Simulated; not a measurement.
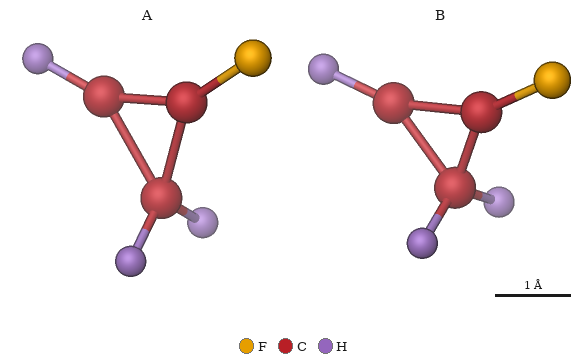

Two geometries of C3H3F, drawn at one scale. One is the start of a relaxation, the other its converged end. A ball-and-stick model, seen at a tilt.

All numbers below come from RKS PBE-D4/def2-SVP. Set-up: force threshold 0.03 eV/Å; at most 250 steps.

Which of the two is the end point?

Structure A is the relaxed one. The energy falls by 2.867 eV in 6 geometry steps. The largest force component goes from 17 to 0.0089 eV/Å. The atom that moves furthest after the best rigid fit is the F atom (0.31 Å). By element the largest moves are F 0.31 Å, H 0.28 Å, C 0.15 Å. Near-neighbour distances that change, for instance: C–C 1.214 → 1.478 Å, C–C 1.406 → 1.560 Å, C–C 1.377 → 1.302 Å, C–H 1.133 → 1.092 Å. Bond angles that change, for instance: H–C–H 127.6° → 113.1°, C–C–C 62.9° → 50.7°, C–C–C 51.7° → 61.4°. The run took 9.5 s on 2 threads of Intel Xeon Platinum 8259CL @ 2.50GHz, with other jobs on the host.
